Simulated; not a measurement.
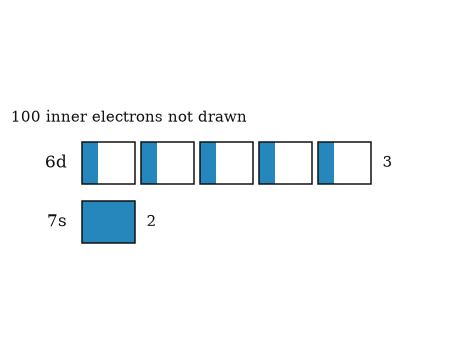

*The outer shells as the input fills them: a box for each of the 2l + 1 orbitals, shaded by the share of the shell that is filled, with the electron count at the right.*

**Run report: Sg⁺, atomic calculation**

Sg⁺ (Z = 106, 105 electrons) in the configuration [Rn] 5f14 6d3 7s2 (6d3/2: 3). Computed at this level: Dirac Kohn-Sham, PBE, spin-unpolarised, spherical densities, point nucleus (the in-house radial solver).

Input:
```
Z 106
configuration [Rn] 5f14 6d3 7s2
relativity Dirac
functional pbe,pbe
spin unpolarised
j_filling energy
nucleus point
c 137.035999084
```

Energies in input and log are in hartree, lengths in bohr.

Hardware: 1 CPU thread, shared host.

The program's output:
```
1s1/2   1   2.0000       -6098.50422817
2s1/2   1   2.0000       -1206.99064841
2p1/2   1   2.0000       -1167.50735118
2p3/2   1   4.0000        -873.64321338
3s1/2   1   2.0000        -318.11699419
3p1/2   1   2.0000        -300.48844303
3p3/2   1   4.0000        -230.30180119
3d3/2   1   4.0000        -204.64521151
3d5/2   1   6.0000        -191.90390738
4s1/2   1   2.0000         -87.95142345
4p1/2   1   2.0000         -79.75732966
4p3/2   1   4.0000         -60.21247880
4d3/2   1   4.0000         -47.95005983
4d5/2   1   6.0000         -44.63306250
4f5/2   1   6.0000         -28.48967074
4f7/2   1   8.0000         -27.53794445
5s1/2   1   2.0000         -21.54918281
5p1/2   1   2.0000         -18.07045851
5p3/2   1   4.0000         -12.74479711
5d3/2   1   4.0000          -7.82167099
5d5/2   1   6.0000          -7.05132662
5f5/2   1   6.0000          -1.45426624
5f7/2   1   8.0000          -1.31849563
6s1/2   1   2.0000          -3.63376229
6p1/2   1   2.0000          -2.51746607
6p3/2   1   4.0000          -1.59176799
6d3/2   1   3.0000          -0.45407823
6d5/2   1   0.0000          -0.39706026
7s1/2   1   2.0000          -0.51431357
Etot -40828.04956954309
Ekin 55853.27368941737
Encl -110833.50140584486
Eh 14782.2781447026
Exc -630.0999978181997
err 1.910561175943423e-08
it 15
```

Slater integrals of the outer shells (hartree):

| integral | value |
| --- | --- |
| F0(6d3/2,6d3/2) | 0.4323 |
| F2(6d3/2,6d3/2) | 0.2256 |
| F4(6d3/2,6d3/2) | 0.1489 |
| F0(6d3/2,7s1/2) | 0.3587 |
| G2(6d3/2,7s1/2) | 0.1315 |
| F0(6d3/2,5f7/2) | 0.5463 |
| F2(6d3/2,5f7/2) | 0.1620 |
| F4(6d3/2,5f7/2) | 0.0817 |

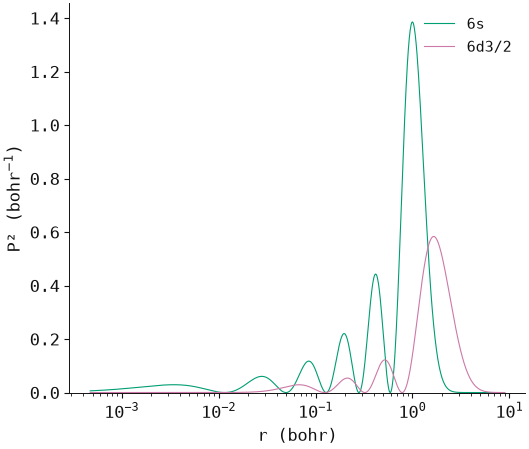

*The radial probability densities P² (large components) of 6d3/2 and 6s.*

6s: outer maximum at 0.998 bohr, ⟨r⟩ = 1.08 bohr, 5 nodes, eigenvalue −98.9 eV; 6d3/2: outer maximum at 1.66 bohr, ⟨r⟩ = 2.10 bohr, 3 nodes, eigenvalue −12.4 eV.

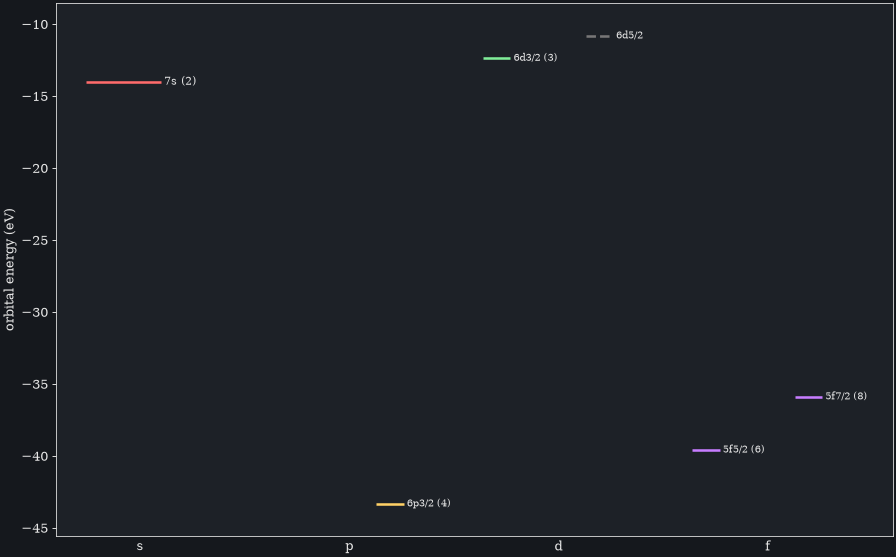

*The outer levels are drawn by angular momentum (occupations in brackets, the lower j at the left of each column, empty levels dashed).*

The highest occupied level is 6d3/2 at −12.4 eV. From the top down the occupied levels run 6d3/2 (−12.4 eV), 7s (−14.0 eV), 5f7/2 (−35.9 eV), 5f5/2 (−39.6 eV), 6p3/2 (−43.3 eV). The lowest empty level drawn is 6d5/2 at −10.8 eV. Spin-orbit splittings: 6d 1.55 eV, 5f 3.69 eV.

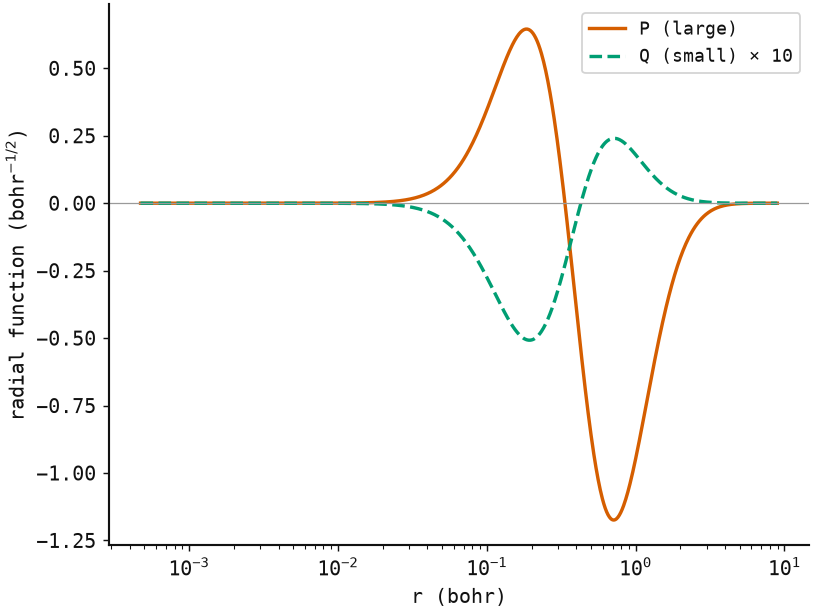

*The large and small radial components of one occupied spinor.*

It is 5f7/2. The spinor has κ = −4: the large component has l = 3 and 1 radial node (r = 0.335 bohr), the small one has l = 4. The small component carries 0.076 % of the norm; ⟨r⟩ = 0.877 bohr and the eigenvalue is −35.9 eV. The nodes of P give n − l − 1 and its extent picks the shell; Q has as many nodes as P for κ < 0 and one more for κ > 0.

Results in brief:

- outcome: converged
- total energy: −40828.0496 hartree
- kinetic energy: 55853.2737 hartree
- electron–nucleus energy: −110833.5014 hartree
- Hartree energy: 14782.2781 hartree
- exchange–correlation energy: −630.099998 hartree
- radius at density 0.001 e/bohr³: 4.43 bohr
- SCF iterations: 15

Time and hardware: the run behind this took 0.23 s of wall time on one thread (processor not recorded).
